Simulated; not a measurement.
## Run report: CuH4Cl2O2, single-point calculation

CuH4Cl2O2 (cis-Cu(H2O)2Cl2), multiplicity 4, set up with UKS LC-wPBE/6-311G**.

The geometry comes from this level: PBE-D4/def2-SVP.

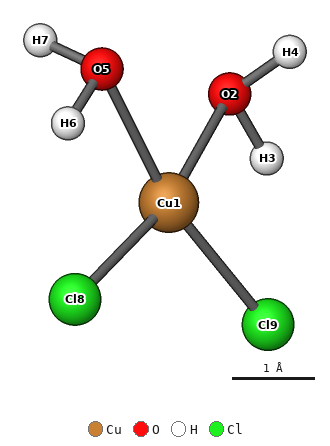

Figure 1. The structure as given in the input (ball-and-stick view, seen at a tilt; atoms are numbered from 1 in the order of the input). Sticks mark near contacts. Bond lengths as drawn: Cl–Cu 2.23 Å, Cu–O 2.09 Å and H–O 0.98 to 1.00 Å.

## The input
```yaml
crystal:
  periodic: [false, false, false]
  atoms:
    - {symbol: Cu, position_ang: [-0.391026, -0.463023, 0.169543]}
    - {symbol: O, position_ang: [1.571678, -0.355898, -0.549771]}
    - {symbol: H, position_ang: [1.624942, -1.347608, -0.417380]}
    - {symbol: H, position_ang: [2.141949, 0.013336, 0.154885]}
    - {symbol: O, position_ang: [-0.499762, 1.625554, 0.085152]}
    - {symbol: H, position_ang: [-1.462997, 1.539423, 0.347040]}
    - {symbol: H, position_ang: [-0.527877, 1.898199, -0.854494]}
    - {symbol: Cl, position_ang: [-2.562506, -0.292076, 0.632788]}
    - {symbol: Cl, position_ang: [0.105619, -2.617897, 0.432226]}
basis:
  gaussian: {orbitals: "6-311G**"}
magnetization: {spin_polarized: true, initial_magnetization: 3}
hamiltonian: {xc: {name: LC-wPBE}}
accuracy: high
```

Machine: 4 threads of Arm Neoverse V1, 23 GiB of memory available, shared host.

Launched with:
```bash
dft run in.yaml --threads 4 --pin off --events-out ev --progress --plain --max-ram 4787MiB
```

## Output
```
Error: [file] can't be read: No such file or directory (os error 2)
```

## Outcome

- outcome: refused by the program

## What went wrong

This input holds a deliberate fault: basis. The program refused the input: “[file] can't be read: No such file or directory (os error 2)”

The run behind this (9 atoms in its input) lasted 0.05 s of wall time on 4 threads of Arm Neoverse V1. The machine was shared with other jobs. The program was a development build.
